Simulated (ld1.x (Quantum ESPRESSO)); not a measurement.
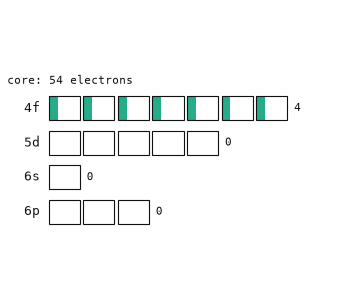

The valence shells of the reference configuration: a box for each of the 2l + 1 orbitals, shaded by the share of the shell that is filled, with the electron count at the right.

## Pseudopotential generation for Nd (part 1 of 2)

- system: neodymium (Nd, Z = 60), core [Xe], reference valence 4f4 5d0 6s0 6p0 (an ion of charge +2), valence charge 6.
- method: PAW potential, PBE, scalar-relativistic, made with ld1.x (Quantum ESPRESSO) 7.5

### The input
```
 &input
   title='Nd', zed=60., rel=1, dft='PBE', iswitch=3,
   config='[Xe] 4f4 5d0 6s0 6p0',
   nld=4, rlderiv=4.40, eminld=-3.0, emaxld=5.0, deld=0.02
 /
 &inputp
   pseudotype=3, lpaw=.true., tm=.true., lloc=-1, rcloc=1.20,
   nlcc=.true., new_core_ps=.true.,
   which_augfun='BG', rmatch_augfun=1.00,
   file_pseudopw='Nd.UPF', file_wfcaegen='ae.wfc', file_wfcncgen='nc.wfc', file_beta='beta', file_chi='chi', file_wfcusgen='us.wfc'
 /
8
6S  1  0   0.00   0.00  2.95  3.60  0.0
6S  1  0   0.00   2.90  2.95  3.60  0.0
6P  2  1   0.00   0.00  3.65  4.05  0.0
6P  2  1   0.00   1.35  3.65  4.05  0.0
5D  3  2   0.00   0.00  1.66  1.76  0.0
5D  3  2   0.00  -0.10  1.66  1.76  0.0
4F  4  3   4.00   0.00  1.20  1.50  0.0
4F  4  3   0.00  -0.60  1.20  1.50  0.0
 &test
   configts(1)='4f4 5d0 6s0 6p0'
 /
```

### Input of the test run
```
 &input
   title='Nd', zed=60., rel=1, dft='PBE', iswitch=2,
   config='[Xe] 4f4 5d0 6s0 6p0'
 /
 &test
   file_pseudo='Nd.UPF', nconf=8,
   configts(1)='4f4 5d0 6s0 6p0',
   configts(2)='4f4 5d0 6s2 6p0',
   configts(3)='4f4 5d0 6s1 6p0',
   configts(4)='4f3 5d0 6s0 6p0',
   configts(5)='4f4 5d1 6s1 6p0',
   configts(6)='4f3 5d1 6s1 6p0',
   configts(7)='4f2 5d0 6s0 6p0',
   configts(8)='4f4 5d0 6s1 6p1'
 /
```

Hardware: 1 CPU thread, shared host.

Run as:
```bash
ld1.x < Nd.in > Nd.out
```

### Log
```
     Program LD1 v.7.5
     --------------------------- All-electron run ----------------------------

     Nd
     scalar relativistic calculation

     atomic number is 60.00
     dft =PBE   lsd =0 sic =0 latt =0  beta=0.20 tr2=1.0E-14
     Exchange-correlation= PBE
                           (   1   4   3   4   0   0   0)
     mesh =1257 r(mesh) = 100.04854 a.u. xmin = -7.00 dx = 0.01250
     1 Ry =  13.60569312 eV, c = 137.03599908

     n l     nl                  e(Ry)          e(Ha)          e(eV)
     1 0     1S 1( 2.00)     -3191.0703     -1595.5351    -43416.7226
     2 0     2S 1( 2.00)      -516.9240      -258.4620     -7033.1093
     2 1     2P 1( 6.00)      -462.1761      -231.0881     -6288.2266
     3 0     3S 1( 2.00)      -112.8825       -56.4412     -1535.8440
     3 1     3P 1( 6.00)       -95.6191       -47.8096     -1300.9642
     4 0     4S 1( 2.00)       -23.2023       -11.6011      -315.6833
     4 1     4P 1( 6.00)       -17.5501        -8.7751      -238.7819
     3 2     3D 1(10.00)       -71.6809       -35.8405      -975.2687
     5 0     5S 1( 2.00)        -3.9270        -1.9635       -53.4296
     5 1     5P 1( 6.00)        -2.5711        -1.2856       -34.9817
     4 2     4D 1(10.00)        -9.5185        -4.7592      -129.5051
     4 3     4F 1( 4.00)        -1.0712        -0.5356       -14.5748
     5 2     5D 1( 0.00)        -0.9973        -0.4986       -13.5684
     6 0     6S 1( 0.00)        -0.9845        -0.4922       -13.3945
     6 1     6P 1( 0.00)        -0.7074        -0.3537        -9.6253

     final scf error:  5.4E-15 reached in  28 iterations

     Etot =  -19246.757139 Ry,   -9623.378569 Ha, -261865.471244 eV

     Ekin =   20485.873807 Ry,   10242.936904 Ha,  278724.512378 eV
     Encl =  -46691.861352 Ry,  -23345.930676 Ha, -635275.136893 eV
     Eh   =    7402.948919 Ry,    3701.474459 Ha,  100722.251195 eV
     Exc  =    -443.718513 Ry,    -221.859257 Ha,   -6037.097925 eV

     normalization and overlap integrals

     s(1S/1S) =  1.000000  <r> =   0.0236  <r2> =    0.0008  r(max) =   0.0151
     s(2S/2S) =  1.000000  <r> =   0.1010  <r2> =    0.0120  r(max) =   0.0857
     s(2P/2P) =  1.000000  <r> =   0.0888  <r2> =    0.0096  r(max) =   0.0693
     s(3S/3S) =  1.000000  <r> =   0.2663  <r2> =    0.0810  r(max) =   0.2449
     s(3P/3P) =  1.000000  <r> =   0.2645  <r2> =    0.0811  r(max) =   0.2389
     s(4S/4S) =  1.000000  <r> =   0.6073  <r2> =    0.4162  r(max) =   0.5659
     s(4P/4P) =  1.000000  <r> =   0.6432  <r2> =    0.4705  r(max) =   0.5875
     s(3D/3D) =  1.000000  <r> =   0.2417  <r2> =    0.0688  r(max) =   0.1956
     s(5S/5S) =  1.000000  <r> =   1.4707  <r2> =    2.4309  r(max) =   1.3240
     s(5P/5P) =  1.000000  <r> =   1.7138  <r2> =    3.3265  r(max) =   1.5003
     s(4D/4D) =  1.000000  <r> =   0.7073  <r2> =    0.5806  r(max) =   0.6176
     s(4F/4F) =  1.000000  <r> =   1.0853  <r2> =    1.5991  r(max) =   0.6657
     s(5D/5D) =  1.000000  <r> =   2.6029  <r2> =    7.8675  r(max) =   2.1026
     s(6S/6S) =  1.000000  <r> =   3.6614  <r2> =   14.9456  r(max) =   3.3389
     s(6P/6P) =  1.000000  <r> =   4.4247  <r2> =   21.8812  r(max) =   4.0275

     ------------------------ End of All-electron run ------------------------

     --------------------- Generating PAW atomic setup --------------------

      Generating local potential from pseudized AE potential:
      Matching radius rcloc =   1.2000

      Local pseudo, rcloc= 1.198 Estimated cut-off energy=    16.88 Ry

      Computing core charge for nlcc:

       r > 3.98 : true rho core
      Core charge pseudized with two Bessel functions
      Integrated core pseudo-charge :   1.51
      Wfc-us  6S rcutus= 3.599  Estimated cut-off energy=     3.57 Ry
      Wfc-us  6S rcutus= 3.599  Estimated cut-off energy=     3.90 Ry
      Wfc-us  6P rcutus= 4.078  Estimated cut-off energy=     4.52 Ry
      Wfc-us  6P rcutus= 4.078  Estimated cut-off energy=     9.25 Ry
      Wfc-us  5D rcutus= 1.743  Estimated cut-off energy=    35.49 Ry
      Wfc-us  5D rcutus= 1.743  Estimated cut-off energy=    36.71 Ry
      Wfc-us  4F rcutus= 1.500  Estimated cut-off energy=    70.11 Ry
      Wfc-us  4F rcutus= 1.500  Estimated cut-off energy=    75.32 Ry

     Required augmentation: BG   radius:    1.000000
     Message from routine us2paw:
     WARNING: using Bloechl style augmentation functions is not a good idea, as analytical overlap are not implemented in pwscf: use BESSEL or GAUSS instead.
     Message from routine us2paw:
     WARNING: using Bloechl style augmentation functions is not a good idea, as analytical overlap are not implemented in pwscf: use BESSEL or GAUSS instead.
     Message from routine us2paw:
     WARNING: using Bloechl style augmentation functions is not a good idea, as analytical overlap are not implemented in pwscf: use BESSEL or GAUSS instead.
     Message from routine us2paw:
     WARNING: using Bloechl style augmentation functions is not a good idea, as analytical overlap are not implemented in pwscf: use BESSEL or GAUSS instead.
     Message from routine us2paw:
     WARNING: using Bloechl style augmentation functions is not a good idea, as analytical overlap are not implemented in pwscf: use BESSEL or GAUSS instead.
     Message from routine us2paw:
     WARNING: using Bloechl style augmentation functions is not a good idea, as analytical overlap are not implemented in pwscf: use BESSEL or GAUSS instead.
     Message from routine us2paw:
     WARNING: using Bloechl style augmentation functions is not a good idea, as analytical overlap are not implemented in pwscf: use BESSEL or GAUSS instead.
     Message from routine us2paw:
     WARNING: using Bloechl style augmentation functions is not a good idea, as analytical overlap are not implemented in pwscf: use BESSEL or GAUSS instead.
     Message from routine us2paw:
     WARNING: using Bloechl style augmentation functions is not a good idea, as analytical overlap are not implemented in pwscf: use BESSEL or GAUSS instead.
     Message from routine us2paw:
     WARNING: using Bloechl style augmentation functions is not a good idea, as analytical overlap are not implemented in pwscf: use BESSEL or GAUSS instead.
     Message from routine us2paw:
     WARNING: using Bloechl style augmentation functions is not a good idea, as analytical overlap are not implemented in pwscf: use BESSEL or GAUSS instead.
     Message from routine us2paw:
     WARNING: using Bloechl style augmentation functions is not a good idea, as analytical overlap are not implemented in pwscf: use BESSEL or GAUSS instead.
     Message from routine us2paw:
     WARNING: using Bloechl style augmentation functions is not a good idea, as analytical overlap are not implemented in pwscf: use BESSEL or GAUSS instead.
     Message from routine us2paw:
     WARNING: using Bloechl style augmentation functions is not a good idea, as analytical overlap are not implemented in pwscf: use BESSEL or GAUSS instead.
     Message from routine us2paw:
     WARNING: using Bloechl style augmentation functions is not a good idea, as analytical overlap are not implemented in pwscf: use BESSEL or GAUSS instead.
     Message from routine us2paw:
     WARNING: using Bloechl style augmentation functions is not a good idea, as analytical overlap are not implemented in pwscf: use BESSEL or GAUSS instead.
     Message from routine us2paw:
     WARNING: using Bloechl style augmentation functions is not a good idea, as analytical overlap are not implemented in pwscf: use BESSEL or GAUSS instead.
     Message from routine us2paw:
     WARNING: using Bloechl style augmentation functions is not a good idea, as analytical overlap are not implemented in pwscf: use BESSEL or GAUSS instead.
     Message from routine us2paw:
     WARNING: using Bloechl style augmentation functions is not a good idea, as analytical overlap are not implemented in pwscf: use BESSEL or GAUSS instead.
     Message from routine us2paw:
     WARNING: using Bloechl style augmentation functions is not a good idea, as analytical overlap are not implemented in pwscf: use BESSEL or GAUSS instead.
     Message from routine us2paw:
     WARNING: using Bloechl style augmentation functions is not a good idea, as analytical overlap are not implemented in pwscf: use BESSEL or GAUSS instead.
     Message from routine us2paw:
     WARNING: using Bloechl style augmentation functions is not a good idea, as analytical overlap are not implemented in pwscf: use BESSEL or GAUSS instead.
     Message from routine us2paw:
     WARNING: using Bloechl style augmentation functions is not a good idea, as analytical overlap are not implemented in pwscf: use BESSEL or GAUSS instead.
     Message from routine us2paw:
     WARNING: using Bloechl style augmentation functions is not a good idea, as analytical overlap are not implemented in pwscf: use BESSEL or GAUSS instead.
     Message from routine us2paw:
     WARNING: using Bloechl style augmentation functions is not a good idea, as analytical overlap are not implemented in pwscf: use BESSEL or GAUSS instead.
     Message from routine us2paw:
     WARNING: using Bloechl style augmentation functions is not a good idea, as analytical overlap are not implemented in pwscf: use BESSEL or GAUSS instead.
     Message from routine us2paw:
     WARNING: using Bloechl style augmentation functions is not a good idea, as analytical overlap are not implemented in pwscf: use BESSEL or GAUSS instead.
     Message from routine us2paw:
     WARNING: using Bloechl style augmentation functions is not a good idea, as analytical overlap are not implemented in pwscf: use BESSEL or GAUSS instead.
     Message from routine us2paw:
     WARNING: using Bloechl style augmentation functions is not a good idea, as analytical overlap are not implemented in pwscf: use BESSEL or GAUSS instead.
     Gaussians generated with zeta:    33.062500

     Estimated PAW energy = -450.418462 Ryd

     The PAW screened D coefficients
     1.32699     6.18706     0.00000     0.00000     0.00000     0.00000
     0.00000     0.00000
     6.18706    35.73544     0.00000     0.00000     0.00000     0.00000
     0.00000     0.00000
     0.00000     0.00000     0.41046     0.35941     0.00000     0.00000
     0.00000     0.00000
     0.00000     0.00000     0.35941     0.49519     0.00000     0.00000
     0.00000     0.00000
     0.00000     0.00000     0.00000     0.00000     0.47004     0.57389
     0.00000     0.00000
     0.00000     0.00000     0.00000     0.00000     0.57389     0.70052
     0.00000     0.00000
     0.00000     0.00000     0.00000     0.00000     0.00000     0.00000
    -1.72397    -0.93391
     0.00000     0.00000     0.00000     0.00000     0.00000     0.00000
    -0.93391    -0.49933

     The PAW descreened D coefficients (US)
    -6.71125   -30.59678     0.00000     0.00000     0.00000     0.00000
     0.00000     0.00000
   -30.59678  -142.39916     0.00000     0.00000     0.00000     0.00000
     0.00000     0.00000
     0.00000     0.00000    -2.79388    -1.77517     0.00000     0.00000
     0.00000     0.00000
     0.00000     0.00000    -1.77517     0.65751     0.00000     0.00000
     0.00000     0.00000
     0.00000     0.00000     0.00000     0.00000     0.37928     0.30454
     0.00000     0.00000
     0.00000     0.00000     0.00000     0.00000     0.30454     0.23670
     0.00000     0.00000
     0.00000     0.00000     0.00000     0.00000     0.00000     0.00000
    23.15468    13.84944
     0.00000     0.00000     0.00000     0.00000     0.00000     0.00000
    13.84944     8.33685

     ------------------- End of pseudopotential generation -------------------
```

(Continued in part 2.) Outcome of the run: generated, but the overlap operator is not positive, so unusable.

Cost: the run behind this took 1.3 s of wall time on one thread (processor not recorded).
